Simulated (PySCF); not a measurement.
# USCS-MP2/CRENBL (density fitting with cc-pvqz-jkfit, core potential) run of C2H2ClSi (SMILES [C]#C[SiH2]Cl)

Aim: the energy difference between two shapes of C2H2ClSi at USCS-MP2/CRENBL (density fitting with cc-pvqz-jkfit, core potential), from 2 runs. 

Program for the calculation: PySCF 2.14.0.

3 further runs of the same task are left out: 1 that didn't finish, 2 set aside as unsound or not needed.

### Step 1. The system as given

The species is C2H2ClSi (6 atoms), meant as a doublet with charge 0. As SMILES, `[C]#C[SiH2]Cl`. The coordinates come from a PBE0-D4/def2-TZVP relaxation.

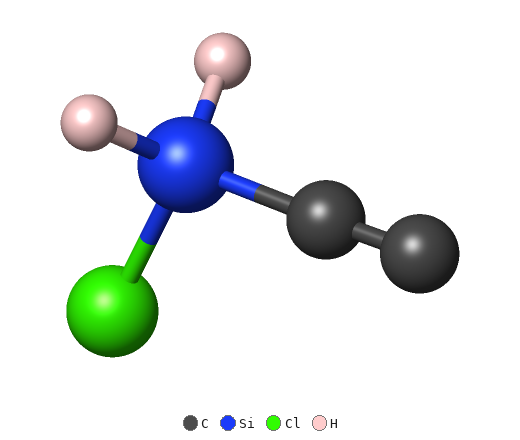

Viewed from a chosen angle; carbon dark grey, silicon blue, chlorine green, hydrogen pink.

### Step 2. The energy at USCS-MP2/CRENBL (density fitting with cc-pvqz-jkfit, core potential)

calc.py reads:

```python
from pyscf import gto, mp

mol = gto.M(
    atom='''
C      0.868400    -2.059200     1.138400
C      0.473000    -1.050800     0.595000
Si    -0.084700     0.485400    -0.206000
Cl    -1.795500     0.115200    -1.263900
H      0.959500     0.950800    -1.141600
H     -0.378700     1.494700     0.831900
''',
    max_memory=1860,
    verbose=4,
    basis='crenbl',
    spin=1,
    ecp={'C': 'crenbl', 'Si': 'crenbl', 'Cl': 'crenbl'},
)

mf = mol.UHF()
mf = mf.density_fit(auxbasis='cc-pvqz-jkfit')
mf.kernel()

pt = mp.MP2(mf).run()
e_final = mf.e_tot + 1.2 * pt.e_corr_os + pt.e_corr_ss / 3
print(f'total energy: {e_final:.8f} hartree')
mf.analyze()
```

Started as:

```console
$ OMP_NUM_THREADS=1 python calc.py
```

Log:

```text
PySCF version 2.14.0

[INPUT] num. atoms = 6
[INPUT] num. electrons = 21
[INPUT] charge = 0
[INPUT] spin (= nelec alpha-beta = 2S) = 1
[INPUT] symmetry False subgroup None
[INPUT] Mole.unit = angstrom
[INPUT] Symbol           X                Y                Z      unit          X                Y                Z       unit  Magmom
[INPUT]  1 C      0.868400000000  -2.059200000000   1.138400000000 AA    1.641038166572  -3.891324035704   2.151264220205 Bohr   0.0
[INPUT]  2 C      0.473000000000  -1.050800000000   0.595000000000 AA    0.893840456919  -1.985724211693   1.124387044116 Bohr   0.0
[INPUT]  3 Si    -0.084700000000   0.485400000000  -0.206000000000 AA   -0.160059802751   0.917273060864  -0.389283581660 Bohr   0.0
[INPUT]  4 Cl    -1.795500000000   0.115200000000  -1.263900000000 AA   -3.393003256657   0.217696449550  -2.388424848838 Bohr   0.0
[INPUT]  5 H      0.959500000000   0.950800000000  -1.141600000000 AA    1.813192216520   1.796751599236  -2.157311343803 Bohr   0.0
[INPUT]  6 H     -0.378700000000   1.494700000000   0.831900000000 AA   -0.715639283373   2.824573638387   1.572063163026 Bohr   0.0

nuclear repulsion = 38.248160582266
number of shells = 40
number of NR pGTOs = 72
number of NR cGTOs = 72
basis = crenbl
ecp = {'C': 'crenbl', 'Si': 'crenbl', 'Cl': 'crenbl'}

******** <class 'pyscf.df.df_jk.DFUHF'> ********
method = DFUHF
initial guess = minao
damping factor = 0
level_shift factor = 0
DIIS = <class 'pyscf.scf.diis.CDIIS'>
diis_start_cycle = 1
diis_space = 8
diis_damp = 0
SCF conv_tol = 1e-09
SCF conv_tol_grad = None
SCF max_cycles = 50
direct_scf = False
number electrons alpha = 11  beta = 10
Set gradient conv threshold to 3.16228e-05
******** <class 'pyscf.df.df.DF'> ********
auxbasis = cc-pvqz-jkfit
init E= -5.67771551239676
[... the frontier-level lines of each cycle are left out ...]

cycle= 1 E= -30.3518614200883  delta_E= -24.7  |g|= 0.513  |ddm|= 2.48
cycle= 2 E= -30.4308939461494  delta_E= -0.079  |g|= 0.0827  |ddm|= 0.662
cycle= 3 E= -30.4436830561467  delta_E= -0.0128  |g|= 0.0467  |ddm|= 0.207
cycle= 4 E= -30.4498122175064  delta_E= -0.00613  |g|= 0.0322  |ddm|= 0.124
cycle= 5 E= -30.4527683163506  delta_E= -0.00296  |g|= 0.0277  |ddm|= 0.0563
cycle= 6 E= -30.4555395260387  delta_E= -0.00277  |g|= 0.0256  |ddm|= 0.0542
cycle= 7 E= -30.4597027831069  delta_E= -0.00416  |g|= 0.0208  |ddm|= 0.0935
cycle= 8 E= -30.4643532752507  delta_E= -0.00465  |g|= 0.00885  |ddm|= 0.262
cycle= 9 E= -30.4644901508622  delta_E= -0.000137  |g|= 0.00495  |ddm|= 0.0803
cycle= 10 E= -30.4646582761639  delta_E= -0.000168  |g|= 0.00106  |ddm|= 0.0345
cycle= 11 E= -30.4646615104052  delta_E= -3.23e-06  |g|= 0.000506  |ddm|= 0.00579
cycle= 12 E= -30.4646623967527  delta_E= -8.86e-07  |g|= 0.000284  |ddm|= 0.0041
cycle= 13 E= -30.4646627573084  delta_E= -3.61e-07  |g|= 0.000142  |ddm|= 0.00268
cycle= 14 E= -30.4646628661081  delta_E= -1.09e-07  |g|= 4.98e-05  |ddm|= 0.00119
cycle= 15 E= -30.4646628781521  delta_E= -1.2e-08  |g|= 1.6e-05  |ddm|= 0.000241
cycle= 16 E= -30.4646628794317  delta_E= -1.28e-09  |g|= 3.73e-06  |ddm|= 0.000104
cycle= 17 E= -30.4646628794551  delta_E= -2.34e-11  |g|= 1.51e-06  |ddm|= 1.07e-05
Extra cycle  E= -30.4646628794581  delta_E= -3e-12  |g|= 8.48e-07  |ddm|= 2.87e-06
converged SCF energy = -30.4646628794581  <S^2> = 1.2394625  2S+1 = 2.4408707

******** <class 'pyscf.mp.dfump2.DFUMP2'> ********
nocc = (np.int64(11), np.int64(10)), nmo = (72, 72)
E(DFUMP2) = -30.6887492375216  E_corr = -0.224086358063519
E(SCS-DFUMP2) = -30.6875016159985  E_corr = -0.222838736540416
E_corr(same-spin) = -0.0531517997720841
E_corr(oppo-spin) = -0.170934558291435
total energy: -30.68750162 hartree
**** SCF Summaries ****
Total Energy =                         -30.464662879458054
Nuclear Repulsion Energy =              38.248160582266046
One-electron Energy =                 -123.732802531495793
Two-electron Energy =                   55.019979069771701
Two-electron Coulomb Energy =           62.525845999253214
DFT Exchange-Correlation Energy =       -7.505866929481513
**** MO energy ****
                             alpha | beta                alpha | beta
MO #1   energy= -1.12781365046659  | -1.12977052636837  occ= 1 | 1
MO #2   energy= -1.09035116767304  | -1.05198083604421  occ= 1 | 1
MO #3   energy= -0.797048417147331 | -0.790732639231084 occ= 1 | 1
MO #4   energy= -0.657457259279022 | -0.613970029236251 occ= 1 | 1
MO #5   energy= -0.573763522803013 | -0.56194705332674  occ= 1 | 1
MO #6   energy= -0.553270971573999 | -0.541729338269201 occ= 1 | 1
MO #7   energy= -0.532354540236299 | -0.472234891868168 occ= 1 | 1
MO #8   energy= -0.475528537031199 | -0.464481532057    occ= 1 | 1
MO #9   energy= -0.473701718962624 | -0.4375980292894   occ= 1 | 1
MO #10  energy= -0.463782580893215 | -0.430999531889835 occ= 1 | 1
MO #11  energy= -0.452328297263259 | 0.0154465452607533 occ= 1 | 0
MO #12  energy= 0.0871450471242288 | 0.11767029929749   occ= 0 | 0
MO #13  energy= 0.123547499009438  | 0.158147662628734  occ= 0 | 0
MO #14  energy= 0.157199078946697  | 0.167471152706412  occ= 0 | 0
MO #15  energy= 0.18615883531024   | 0.185814629663077  occ= 0 | 0
MO #16  energy= 0.206846150774758  | 0.23093867632646   occ= 0 | 0
MO #17  energy= 0.223104990010378  | 0.24385931939116   occ= 0 | 0
MO #18  energy= 0.26703724063      | 0.264598632134447  occ= 0 | 0
MO #19  energy= 0.271775672649833  | 0.288294425454873  occ= 0 | 0
MO #20  energy= 0.370091327445357  | 0.372319349773335  occ= 0 | 0
MO #21  energy= 0.402705470470978  | 0.409287072177001  occ= 0 | 0
MO #22  energy= 0.410598291102338  | 0.42859175658049   occ= 0 | 0
MO #23  energy= 0.466017845481727  | 0.467798689391844  occ= 0 | 0
MO #24  energy= 0.484446353926972  | 0.515263063313794  occ= 0 | 0
MO #25  energy= 0.486465661925223  | 0.534517160922553  occ= 0 | 0
MO #26  energy= 0.618054144016101  | 0.636874612451825  occ= 0 | 0
MO #27  energy= 0.661695178845551  | 0.658624679892431  occ= 0 | 0
MO #28  energy= 0.676585822440061  | 0.67129730634313   occ= 0 | 0
MO #29  energy= 0.679413926745159  | 0.68054254918399   occ= 0 | 0
MO #30  energy= 0.696659930511692  | 0.69092068291929   occ= 0 | 0
MO #31  energy= 0.814686991971934  | 0.83301457278365   occ= 0 | 0
MO #32  energy= 0.86949596463372   | 0.876049631038758  occ= 0 | 0
MO #33  energy= 0.960512800143403  | 0.958950104403253  occ= 0 | 0
MO #34  energy= 0.978333727015675  | 0.977343165893558  occ= 0 | 0
MO #35  energy= 1.03478814068465   | 1.03003292285137   occ= 0 | 0
MO #36  energy= 1.07554658874246   | 1.08901600574289   occ= 0 | 0
MO #37  energy= 1.09138079931182   | 1.16213906351938   occ= 0 | 0
MO #38  energy= 1.32233293396122   | 1.35563575864581   occ= 0 | 0
MO #39  energy= 2.49979617080308   | 2.55641424112408   occ= 0 | 0
MO #40  energy= 2.50144781486979   | 2.55975409629423   occ= 0 | 0
MO #41  energy= 2.63664703073132   | 2.62095839491493   occ= 0 | 0
MO #42  energy= 2.6482593077712    | 2.62702090698886   occ= 0 | 0
MO #43  energy= 2.65231574821085   | 2.6760661960199    occ= 0 | 0
MO #44  energy= 2.85661713599717   | 2.89506342024915   occ= 0 | 0
MO #45  energy= 3.4195673205313    | 3.41687203191352   occ= 0 | 0
MO #46  energy= 3.48880436029095   | 3.48620777890111   occ= 0 | 0
MO #47  energy= 5.82063008919454   | 5.82132207695264   occ= 0 | 0
MO #48  energy= 5.8476772433797    | 5.84848194010537   occ= 0 | 0
MO #49  energy= 5.94144533543035   | 5.94308338716462   occ= 0 | 0
MO #50  energy= 7.17832927040269   | 7.17967216401922   occ= 0 | 0
MO #51  energy= 11.3105599741843   | 11.3104504505268   occ= 0 | 0
MO #52  energy= 11.3197663053187   | 11.3196511551195   occ= 0 | 0
MO #53  energy= 11.3298777149216   | 11.3293767463544   occ= 0 | 0
MO #54  energy= 12.4135016177437   | 12.4133060837911   occ= 0 | 0
MO #55  energy= 12.4707565894167   | 12.4896804697571   occ= 0 | 0
MO #56  energy= 12.5611547677827   | 12.5891939276155   occ= 0 | 0
MO #57  energy= 12.5626136780271   | 12.5915093540969   occ= 0 | 0
MO #58  energy= 12.6872054215267   | 12.6726251070982   occ= 0 | 0
MO #59  energy= 12.6882787438979   | 12.6746880895769   occ= 0 | 0
MO #60  energy= 13.1056187844908   | 13.1212041015082   occ= 0 | 0
MO #61  energy= 22.7862176343862   | 22.7851201840602   occ= 0 | 0
MO #62  energy= 22.8264617242065   | 22.8253695344424   occ= 0 | 0
MO #63  energy= 36.7978343962579   | 36.8143378676614   occ= 0 | 0
MO #64  energy= 37.7034157646997   | 37.7131424297424   occ= 0 | 0
MO #65  energy= 46.5570758914365   | 46.5571801162653   occ= 0 | 0
MO #66  energy= 46.5738024164153   | 46.5739169930531   occ= 0 | 0
MO #67  energy= 46.6835822994485   | 46.6838065920871   occ= 0 | 0
MO #68  energy= 99.885884635566    | 99.8858701290364   occ= 0 | 0
MO #69  energy= 99.8942695737402   | 99.8942547792713   occ= 0 | 0
MO #70  energy= 99.9166975723619   | 99.9166455687546   occ= 0 | 0
MO #71  energy= 147.139202898261   | 147.139279164589   occ= 0 | 0
MO #72  energy= 269.924301151165   | 269.924285468348   occ= 0 | 0

To work with the spin densities directly, `use mulliken_meta_spin()` only printing them here.

 ** Mulliken spin pop alpha/beta on meta-lowdin orthogonal AOs **
 ** Mulliken Spin Density (per AO)  **
spin_pop of  0 C 2s        0.41231
spin_pop of  0 C 3s        0.00395
spin_pop of  0 C 4s        0.00398
spin_pop of  0 C 5s        0.01068
spin_pop of  0 C 2px       0.49808
spin_pop of  0 C 2py       0.56696
spin_pop of  0 C 2pz       0.50863
spin_pop of  0 C 3px      -0.00022
spin_pop of  0 C 3py      -0.00028
spin_pop of  0 C 3pz      -0.00023
spin_pop of  0 C 4px       0.00005
spin_pop of  0 C 4py       0.00022
spin_pop of  0 C 4pz       0.00009
spin_pop of  0 C 5px       0.00000
spin_pop of  0 C 5py      -0.00000
spin_pop of  0 C 5pz       0.00000
spin_pop of  1 C 2s       -0.06612
spin_pop of  1 C 3s        0.00461
spin_pop of  1 C 4s       -0.00064
spin_pop of  1 C 5s       -0.00250
spin_pop of  1 C 2px      -0.41504
spin_pop of  1 C 2py      -0.15475
spin_pop of  1 C 2pz      -0.38001
spin_pop of  1 C 3px      -0.00159
spin_pop of  1 C 3py       0.00226
spin_pop of  1 C 3pz      -0.00095
spin_pop of  1 C 4px      -0.00007
spin_pop of  1 C 4py       0.00039
spin_pop of  1 C 4pz       0.00011
spin_pop of  1 C 5px       0.00000
spin_pop of  1 C 5py       0.00003
spin_pop of  1 C 5pz       0.00001
spin_pop of  2 Si 3s        0.01591
spin_pop of  2 Si 4s        0.00084
spin_pop of  2 Si 5s        0.00042
spin_pop of  2 Si 6s        0.00004
spin_pop of  2 Si 3px       0.00214
spin_pop of  2 Si 3py       0.00090
spin_pop of  2 Si 3pz       0.00446
spin_pop of  2 Si 4px       0.01216
spin_pop of  2 Si 4py       0.00539
spin_pop of  2 Si 4pz       0.00054
spin_pop of  2 Si 5px       0.00427
spin_pop of  2 Si 5py       0.00193
spin_pop of  2 Si 5pz       0.00017
spin_pop of  2 Si 6px       0.00007
spin_pop of  2 Si 6py       0.00002
spin_pop of  2 Si 6pz       0.00002
spin_pop of  3 Cl 3s       -0.00026
spin_pop of  3 Cl 4s        0.00005
spin_pop of  3 Cl 5s       -0.00010
spin_pop of  3 Cl 6s       -0.00006
spin_pop of  3 Cl 3px       0.00006
spin_pop of  3 Cl 3py      -0.00035
spin_pop of  3 Cl 3pz      -0.00730
spin_pop of  3 Cl 4px       0.00134
spin_pop of  3 Cl 4py      -0.00666
spin_pop of  3 Cl 4pz      -0.00058
spin_pop of  3 Cl 5px       0.00009
spin_pop of  3 Cl 5py      -0.00003
spin_pop of  3 Cl 5pz      -0.00014
spin_pop of  3 Cl 6px       0.00003
spin_pop of  3 Cl 6py      -0.00003
spin_pop of  3 Cl 6pz       0.00001
spin_pop of  4 H 1s       -0.01410
spin_pop of  4 H 2s        0.00013
spin_pop of  4 H 3s        0.00010
spin_pop of  4 H 4s       -0.00004
spin_pop of  5 H 1s       -0.01171
spin_pop of  5 H 2s        0.00021
spin_pop of  5 H 3s        0.00015
spin_pop of  5 H 4s       -0.00005
 ** Mulliken Spin Density (per atom)  **
spin density of  0 C =      2.00422
spin density of  1 C =     -1.01426
spin density of  2 Si =      0.04931
spin density of  3 Cl =     -0.01395
spin density of  4 H =     -0.01391
spin density of  5 H =     -0.01140
 ** Mulliken pop alpha/beta on meta-lowdin orthogonal AOs **
 ** Mulliken pop       alpha | beta **
pop of  0 C 2s        0.72228 | 0.30997
pop of  0 C 3s        0.00760 | 0.00365
pop of  0 C 4s        0.00495 | 0.00097
pop of  0 C 5s        0.01214 | 0.00146
pop of  0 C 2px       0.73149 | 0.23341
pop of  0 C 2py       0.75714 | 0.19018
pop of  0 C 2pz       0.73804 | 0.22941
pop of  0 C 3px       0.00052 | 0.00075
pop of  0 C 3py       0.00246 | 0.00274
pop of  0 C 3pz       0.00089 | 0.00112
pop of  0 C 4px       0.00020 | 0.00015
pop of  0 C 4py       0.00064 | 0.00042
pop of  0 C 4pz       0.00026 | 0.00016
pop of  0 C 5px       0.00001 | 0.00001
pop of  0 C 5py       0.00001 | 0.00001
pop of  0 C 5pz       0.00000 | 0.00000
pop of  1 C 2s        0.57238 | 0.63850
pop of  1 C 3s        0.01095 | 0.00635
pop of  1 C 4s        0.00278 | 0.00342
pop of  1 C 5s        0.01222 | 0.01472
pop of  1 C 2px       0.32544 | 0.74048
pop of  1 C 2py       0.56688 | 0.72163
pop of  1 C 2pz       0.36497 | 0.74498
pop of  1 C 3px       0.00776 | 0.00935
pop of  1 C 3py       0.00743 | 0.00517
pop of  1 C 3pz       0.00628 | 0.00723
pop of  1 C 4px       0.00148 | 0.00155
pop of  1 C 4py       0.00244 | 0.00205
pop of  1 C 4pz       0.00141 | 0.00129
pop of  1 C 5px       0.00004 | 0.00003
pop of  1 C 5py       0.00010 | 0.00007
pop of  1 C 5pz       0.00003 | 0.00003
pop of  2 Si 3s        0.49225 | 0.47634
pop of  2 Si 4s        0.00660 | 0.00576
pop of  2 Si 5s        0.00836 | 0.00794
pop of  2 Si 6s        0.00312 | 0.00308
pop of  2 Si 3px       0.01256 | 0.01042
pop of  2 Si 3py       0.01257 | 0.01166
pop of  2 Si 3pz       0.39715 | 0.39268
pop of  2 Si 4px       0.07618 | 0.06403
pop of  2 Si 4py       0.06285 | 0.05746
pop of  2 Si 4pz       0.01453 | 0.01399
pop of  2 Si 5px       0.02649 | 0.02222
pop of  2 Si 5py       0.03581 | 0.03388
pop of  2 Si 5pz       0.00389 | 0.00371
pop of  2 Si 6px       0.00045 | 0.00038
pop of  2 Si 6py       0.00035 | 0.00033
pop of  2 Si 6pz       0.00050 | 0.00048
pop of  3 Cl 3s        0.88100 | 0.88126
pop of  3 Cl 4s        0.01506 | 0.01501
pop of  3 Cl 5s        0.05213 | 0.05223
pop of  3 Cl 6s        0.00688 | 0.00694
pop of  3 Cl 3px       0.04518 | 0.04512
pop of  3 Cl 3py       0.04187 | 0.04223
pop of  3 Cl 3pz       0.84537 | 0.85267
pop of  3 Cl 4px       0.87633 | 0.87499
pop of  3 Cl 4py       0.73107 | 0.73773
pop of  3 Cl 4pz       0.01020 | 0.01079
pop of  3 Cl 5px       0.00125 | 0.00116
pop of  3 Cl 5py       0.00433 | 0.00436
pop of  3 Cl 5pz       0.03067 | 0.03081
pop of  3 Cl 6px       0.00669 | 0.00666
pop of  3 Cl 6py       0.00239 | 0.00242
pop of  3 Cl 6pz       0.00292 | 0.00290
pop of  4 H 1s        0.66445 | 0.67854
pop of  4 H 2s        0.00183 | 0.00170
pop of  4 H 3s        0.00231 | 0.00221
pop of  4 H 4s        0.00050 | 0.00054
pop of  5 H 1s        0.75543 | 0.76713
pop of  5 H 2s        0.00210 | 0.00190
pop of  5 H 3s        0.00422 | 0.00407
pop of  5 H 4s        0.00096 | 0.00101
In total            11.00000 | 10.00000
 ** Mulliken atomic charges   ( Nelec_alpha | Nelec_beta ) **
charge of  0C =      0.04696  (     2.97863      0.97441 )
charge of  1C =     -0.77944  (     1.88259      2.89685 )
charge of  2Si =      1.74199  (     1.15366      1.10435 )
charge of  3Cl =     -0.12060  (     3.55332      3.56728 )
charge of  4H =     -0.35209  (     0.66909      0.68300 )
charge of  5H =     -0.53682  (     0.76271      0.77411 )
Dipole moment(X, Y, Z, Debye):  2.03176,  0.61635,  1.20593
```

It took 2.1 s on 1 thread of Intel Xeon Platinum 8375C at 2.90GHz (Ice Lake), shared host; peak memory 0.15 GiB.

(Continued in part 2 of 2.)
